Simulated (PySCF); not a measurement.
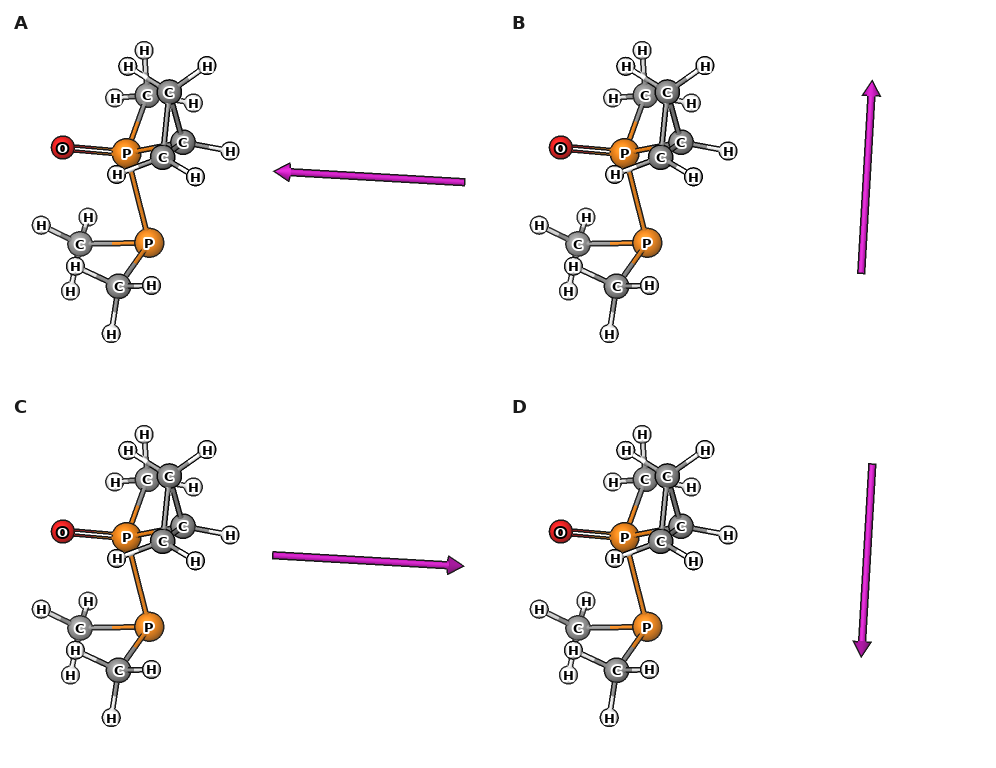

The same molecule four times, each with an arrow. The computed structure is the end point of a GFN2-xTB optimisation. No frequency run is at hand to confirm it as a minimum. Properties computed with PBE0/pcSseg-1, gas phase (PySCF 2.14.0).

Which arrow points along the dipole moment, from the negative to the positive end?

C. The dipole moment is 2.28 D.

The geometry is semi-empirical. Around P such bond lengths and angles can be off by a tenth of an ångström or more and by several degrees, and values that hang on the shape move with them.

The PBE0/pcSseg-1 NMR shielding run behind this (23 atoms in its input) took 42 s of wall time on one thread of Arm Neoverse V2, with a peak memory of 1.1 GiB. The host was shared with other jobs, which can slow a run.
